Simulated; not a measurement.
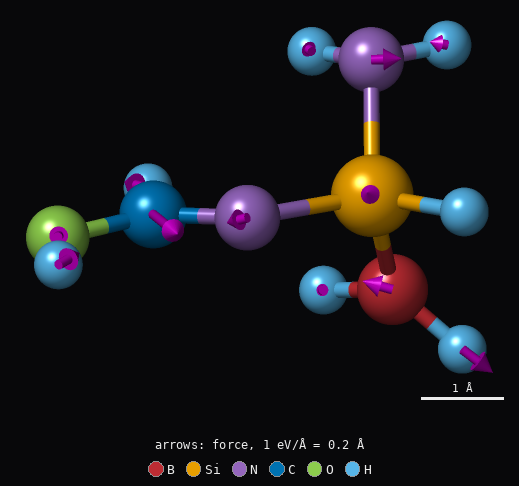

Starting geometry of CH$_{7}$BN$_{2}$OSi (coarse preliminary run) with the computed forces as purple arrows. A ball-and-stick model, seen at a tilt.

The start comes from a force field.

Level of theory: RKS PBE-D4/def2-SVP. Set-up: force threshold 0.03 eV/Å; at most 200 steps.

### What follows when this structure is relaxed?

It isn't relaxed: the largest force vector, on the C atom, is 6.32 eV/Å. The final displacements have little in common with the starting forces (cosine between the two patterns 0.07). The largest move after the best rigid fit is that of an H atom, 1.11 Å. By element the largest moves are H 1.11 Å, N 1.05 Å, Si 0.57 Å, B 0.51 Å, C 0.34 Å, O 0.28 Å. Some distances before and after: B–N 2.996 → 1.611 Å, N–Si 1.768 → 1.945 Å, B–H 1.131 → 1.218 Å, C–O 1.412 → 1.349 Å. Among the angles between lasting bonds that change: B–Si–N 108.1° → 48.4°, C–O–H 123.3° → 105.4°, B–Si–H 109.5° → 124.8°. Over 16 accepted moves (20 points after the start) the energy falls by 1.773 eV. The largest force component goes from 5.9 to 0.025 eV/Å. The line search rejected the trial steps at points 3, 15, 17, 19 of the run, counted from 0.

The run behind this (13 atoms in its input) needed 40 s of wall time on 4 threads of Arm Neoverse V1. The command was `dft run in.yaml --threads 4 --pin off --events-out ev --progress --plain --max-ram 10444MiB`. The host was shared, so the time is rough. The program was a development build.
